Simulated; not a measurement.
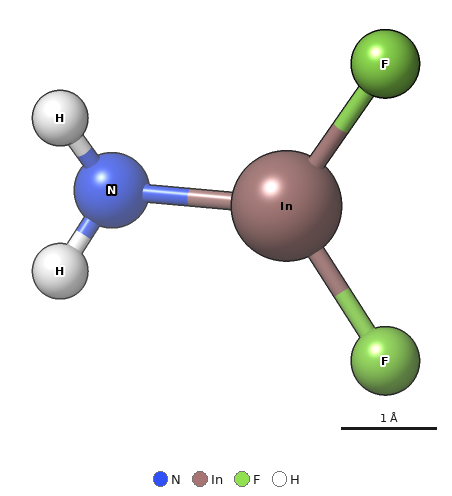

*The input geometry (ball-and-stick view, seen at a tilt). Sticks mark near contacts.*

Bond lengths as drawn: F–In 1.94 Å, H–N 1.01 Å and In–N 2.00 Å.

# Run report: InNH₂F₂, geometry relaxation

InNH₂F₂, SMILES [NH2][In]([F])[F], computed with r2SCAN/def2-SVP, RKS, core potentials def2-SVP.

The geometry comes from this level: PBE0-D4/def2-TZVP.

### The input
```yaml
crystal:
  periodic: [false, false, false]
  atoms:
    - {symbol: N, position_ang: [-0.259900, 1.155100, -0.280600]}
    - {symbol: In, position_ang: [0.271400, -0.745700, 0.029100]}
    - {symbol: F, position_ang: [1.862900, -1.284900, 0.989000]}
    - {symbol: F, position_ang: [-0.617400, -2.265700, -0.773500]}
    - {symbol: H, position_ang: [0.031700, 1.791300, 0.449400]}
    - {symbol: H, position_ang: [-1.246600, 1.285900, -0.459500]}
basis:
  gaussian: {orbitals: def2-SVP}
hamiltonian: {xc: r2scan}
relax: {}
```

Hardware: 1 thread of Arm Neoverse V2, 24 GiB of memory available, shared host.

Launched with:
```bash
dft run input.yaml --threads 1 --pin off --max-ram 3480MiB --events-out events.jsonl --progress --plain --runs-dir runs
```

### Output
```
The last accepted step is kept in runs//last_step.txt (removed where the run ends without a failure and the disk answers)
Functional definition: r2SCAN
  name "r2SCAN"
  parameter k0 = 0.174
  parameter k1 = 0.065
  parameter a1 = 4.9479
  exchange = r2scan_x(k0 = k0, k1 = k1, a1 = a1)
  correlation = r2scan_c
900 factors; their error is unknown
mean field evaluation 1: about -12112.7546 eV, gradient 7.9e1 eV
mean field evaluation 2: about -12062.3180 eV, gradient 1.6e2 eV
mean field evaluation 4: about -12123.7065 eV, gradient 2.2e1 eV
mean field evaluation 8: about -12124.6735 eV, gradient 1.5e-1 eV
mean field evaluation 16: about -12124.6736 eV, gradient 2.0e-5 eV
mean field -12124.67356666 eV, -445.5735351758 hartree, gradient 2.0e-5 eV, S^2 0.000000; 0 other end points of the search recorded, 0 dependent functions left out
the calculation of the forces begins
reference -12124.67358353 eV, -445.5735357959 hartree; 24, 24 occupied and 54, 54 virtual orbitals, 900 factors
relax step   1: F+E_penalty+E_count = -12124.67356666 eV  Δ(F+E_penalty+E_count) = +0.000e0 eV  max|allowed force component| = 3.583e-1 eV/Å  Δτ_max = 0.0000 Å  (27 SCF iters, accepted)
these checks for a lower state are left out or cut short: starts, cluster_reference, orbital_swaps, neighbouring_geometries, increment
900 factors; their error is unknown
mean field -12124.68796796 eV, -445.5740644138 hartree, gradient 2.0e-5 eV, S^2 0.000000; 0 other end points of the search recorded, 0 dependent functions left out
the calculation of the forces begins
reference -12124.68798481 eV, -445.5740650329 hartree; 24, 24 occupied and 54, 54 virtual orbitals, 900 factors
relax step   2: F+E_penalty+E_count = -12124.68796796 eV  Δ(F+E_penalty+E_count) = -1.440e-2 eV  max|allowed force component| = 1.293e-1 eV/Å  Δτ_max = 0.0217 Å  (28 SCF iters, accepted)
these checks for a lower state are left out or cut short: starts, cluster_reference, orbital_swaps, neighbouring_geometries, increment
900 factors; their error is unknown
mean field -12124.68970333 eV, -445.5741281877 hartree, gradient 2.2e-5 eV, S^2 0.000000; 0 other end points of the search recorded, 0 dependent functions left out
the calculation of the forces begins
reference -12124.68972019 eV, -445.5741288070 hartree; 24, 24 occupied and 54, 54 virtual orbitals, 900 factors
relax step   3: F+E_penalty+E_count = -12124.68970333 eV  Δ(F+E_penalty+E_count) = -1.735e-3 eV  max|allowed force component| = 6.831e-2 eV/Å  Δτ_max = 0.0129 Å  (29 SCF iters, accepted)
these checks for a lower state are left out or cut short: starts, cluster_reference, orbital_swaps, neighbouring_geometries, increment
900 factors; their error is unknown
mean field evaluation 32: about -12124.7130 eV, gradient 8.8e-3 eV
mean field -12124.68940810 eV, -445.5741173379 hartree, gradient 2.0e-5 eV, S^2 0.000000; 0 other end points of the search recorded, 0 dependent functions left out
the calculation of the forces begins
reference -12124.68942495 eV, -445.5741179574 hartree; 24, 24 occupied and 54, 54 virtual orbitals, 900 factors
relax step   4: F+E_penalty+E_count = -12124.68940810 eV  Δ(F+E_penalty+E_count) = +2.952e-4 eV  max|allowed force component| = 2.110e-1 eV/Å  Δτ_max = 0.0186 Å  (29 SCF iters, rejected (line search))
these checks for a lower state are left out or cut short: starts, cluster_reference, orbital_swaps, neighbouring_geometries, increment
900 factors; their error is unknown
mean field -12124.69029661 eV, -445.5741499901 hartree, gradient 2.2e-5 eV, S^2 0.000000; 0 other end points of the search recorded, 0 dependent functions left out
the calculation of the forces begins
reference -12124.69031346 eV, -445.5741506095 hartree; 24, 24 occupied and 54, 54 virtual orbitals, 900 factors
relax step   5: F+E_penalty+E_count = -12124.69029661 eV  Δ(F+E_penalty+E_count) = -5.933e-4 eV  max|allowed force component| = 1.495e-2 eV/Å  Δτ_max = 0.0091 Å  (29 SCF iters, accepted)
these checks for a lower state are left out or cut short: starts, cluster_reference, orbital_swaps, neighbouring_geometries, increment
900 factors; their error is unknown
mean field -12124.69033589 eV, -445.5741514336 hartree, gradient 2.2e-5 eV, S^2 0.000000; 0 other end points of the search recorded, 0 dependent functions left out
the calculation of the forces begins
reference -12124.69035275 eV, -445.5741520532 hartree; 24, 24 occupied and 54, 54 virtual orbitals, 900 factors
relax step   6: F+E_penalty+E_count = -12124.69033589 eV  Δ(F+E_penalty+E_count) = -3.928e-5 eV  max|allowed force component| = 1.298e-2 eV/Å  Δτ_max = 0.0080 Å  (29 SCF iters, accepted)
these checks for a lower state are left out or cut short: starts, cluster_reference, orbital_swaps, neighbouring_geometries, increment
900 factors; their error is unknown
mean field -12124.69039541 eV, -445.5741536211 hartree, gradient 2.2e-5 eV, S^2 0.000000; 0 other end points of the search recorded, 0 dependent functions left out
the calculation of the forces begins
reference -12124.69041227 eV, -445.5741542407 hartree; 24, 24 occupied and 54, 54 virtual orbitals, 900 factors
relax step   7: F+E_penalty+E_count = -12124.69039541 eV  Δ(F+E_penalty+E_count) = -5.952e-5 eV  max|allowed force component| = 3.506e-3 eV/Å  Δτ_max = 0.0053 Å  (28 SCF iters, accepted)
900 factors; their error is unknown
mean field evaluation 64: about -12123.5259 eV, gradient 2.4e1 eV
```

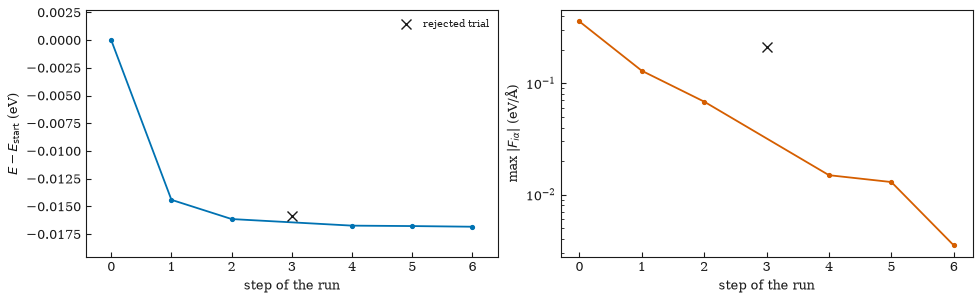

*Progress of the relaxation, step by step (the first geometry is step 0 here and step 1 in the log).*

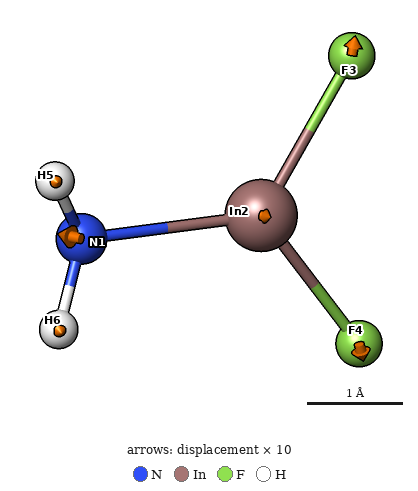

*The starting structure with the displacements as orange arrows, magnified 10 times (ball-and-stick view, seen at a tilt). The two geometries are laid on each other by the best rigid fit.*

N1 moves most after the best rigid fit: 0.033 Å. Largest moves by element: N 0.033 Å, F 0.023 Å, In 0.014 Å, H 0.011 Å. Among the contacts that change: N1–In2 1.998 → 2.025 Å, In2–F3 1.935 → 1.953 Å, N1–H5 1.011 → 1.021 Å. Over 6 geometry steps the energy falls by 0.017 eV. Largest force component: 0.36 eV/Å at the start, 0.0035 eV/Å at the end. The line search rejected the trial step at point 3 (counted from 0) and went back. (Atoms are counted from 1 in the order of the input.)

```
mean field -12124.69039541 eV, -445.5741536211 hartree, gradient 2.2e-5 eV, S^2 0.000000; 1 other end points of the search recorded, 0 dependent functions left out
the calculation of the forces begins
reference -12124.69041227 eV, -445.5741542407 hartree; 24, 24 occupied and 54, 54 virtual orbitals, 900 factors
Total energy: -12124.69041227 eV, -445.5741542407 hartree
Atom 0 at    -0.249434     1.173490    -0.305658 Å, force     0.001572    -0.002086    -0.001209 eV/Å
Atom 1 at     0.267504    -0.753822     0.039240 Å, force     0.002182    -0.003350    -0.001085 eV/Å
Atom 2 at     1.882722    -1.283328     1.000100 Å, force    -0.000808     0.000445     0.000120 eV/Å
Atom 3 at    -0.631621    -2.277539    -0.786845 Å, force    -0.000150     0.000759     0.000603 eV/Å
Atom 4 at     0.026646     1.791749     0.458475 Å, force     0.000711     0.002866     0.002294 eV/Å
Atom 5 at    -1.253717     1.285449    -0.451413 Å, force    -0.003506     0.001367    -0.000723 eV/Å
Dipole moment:    -0.384437     0.694319     0.154618 e Å
```

### Trajectory as extended XYZ (Å, eV, eV/Å), 7 frames, from step=1 to step=7
```
6
Properties=species:S:1:pos:R:3:forces:R:3 step=1 energy=-12124.67357
N    -0.2599    1.1551   -0.2806    0.1661   0.0841  -0.2810
In    0.2714   -0.7457    0.0291   -0.0646   0.0499   0.0677
F     1.8629   -1.2849    0.9890    0.3583  -0.1047   0.2004
F    -0.6174   -2.2657   -0.7735   -0.1959  -0.3255  -0.1938
H     0.0317    1.7913    0.4494    0.0898   0.2358   0.2609
H    -1.2466    1.2859   -0.4595   -0.3535   0.0605  -0.0542
6
Properties=species:S:1:pos:R:3:forces:R:3 step=2 energy=-12124.68797
N    -0.2620    1.1637   -0.2826    0.1023  -0.0268  -0.1293
In    0.2687   -0.7556    0.0385   -0.0202  -0.0087   0.0341
F     1.8820   -1.2924    0.9958    0.0242   0.0056   0.0088
F    -0.6234   -2.2832   -0.7848   -0.0154  -0.0102  -0.0193
H     0.0310    1.8058    0.4503    0.0076   0.0410   0.0906
H    -1.2542    1.2977   -0.4632   -0.0985  -0.0009   0.0151
6
Properties=species:S:1:pos:R:3:forces:R:3 step=3 energy=-12124.68970
N    -0.2558    1.1673   -0.2933    0.0288   0.0241  -0.0542
In    0.2659   -0.7547    0.0419    0.0184  -0.0683   0.0120
F     1.8846   -1.2857    0.9981   -0.0226   0.0105  -0.0115
F    -0.6292   -2.2798   -0.7884    0.0095   0.0233   0.0113
H     0.0312    1.7986    0.4548   -0.0264   0.0015   0.0146
H    -1.2547    1.2902   -0.4591   -0.0077   0.0088   0.0278
6
Properties=species:S:1:pos:R:3:forces:R:3 step=4 energy=-12124.68941 accepted=F
N    -0.2490    1.1765   -0.3080    0.0837  -0.1819  -0.0162
In    0.2679   -0.7593    0.0417   -0.0564   0.2110  -0.0379
F     1.8837   -1.2786    1.0009    0.0558  -0.0264   0.0360
F    -0.6348   -2.2745   -0.7889   -0.0297  -0.0604  -0.0249
H     0.0275    1.7891    0.4593   -0.0056   0.0373   0.0365
H    -1.2534    1.2827   -0.4510   -0.0478   0.0203   0.0066
6
Properties=species:S:1:pos:R:3:forces:R:3 step=5 energy=-12124.69030
N    -0.2519    1.1708   -0.3007    0.0095   0.0027  -0.0150
In    0.2666   -0.7554    0.0413    0.0005   0.0010  -0.0013
F     1.8839   -1.2841    0.9991   -0.0030   0.0012   0.0004
F    -0.6306   -2.2785   -0.7880   -0.0003   0.0024   0.0023
H     0.0283    1.7951    0.4568   -0.0107  -0.0066   0.0016
H    -1.2542    1.2880   -0.4547    0.0039  -0.0008   0.0120
6
Properties=species:S:1:pos:R:3:forces:R:3 step=6 energy=-12124.69034
N    -0.2497    1.1753   -0.3064    0.0031  -0.0033  -0.0019
In    0.2700   -0.7522    0.0349   -0.0064  -0.0076   0.0130
F     1.8810   -1.2857    1.0009    0.0002   0.0052  -0.0054
F    -0.6308   -2.2788   -0.7843    0.0021   0.0058  -0.0040
H     0.0260    1.7919    0.4593    0.0005   0.0001  -0.0008
H    -1.2545    1.2856   -0.4505    0.0005  -0.0001  -0.0008
6
Properties=species:S:1:pos:R:3:forces:R:3 step=7 energy=-12124.69039
N    -0.2494    1.1735   -0.3057    0.0016  -0.0021  -0.0012
In    0.2675   -0.7538    0.0392    0.0022  -0.0034  -0.0011
F     1.8827   -1.2833    1.0001   -0.0008   0.0004   0.0001
F    -0.6316   -2.2775   -0.7868   -0.0001   0.0008   0.0006
H     0.0266    1.7917    0.4585    0.0007   0.0029   0.0023
H    -1.2537    1.2854   -0.4514   -0.0035   0.0014  -0.0007
```

### Results in brief

| quantity | value |
| --- | --- |
| outcome | converged |
| total energy | −445.574154 hartree |
| basis functions | 78 |
| largest force | 0.004 eV/Å |
| SCF solution under orbital rotations | stable |
| dipole moment | 3.88 D |
| wall time | 29 s |
| peak memory | 0.14 GiB |
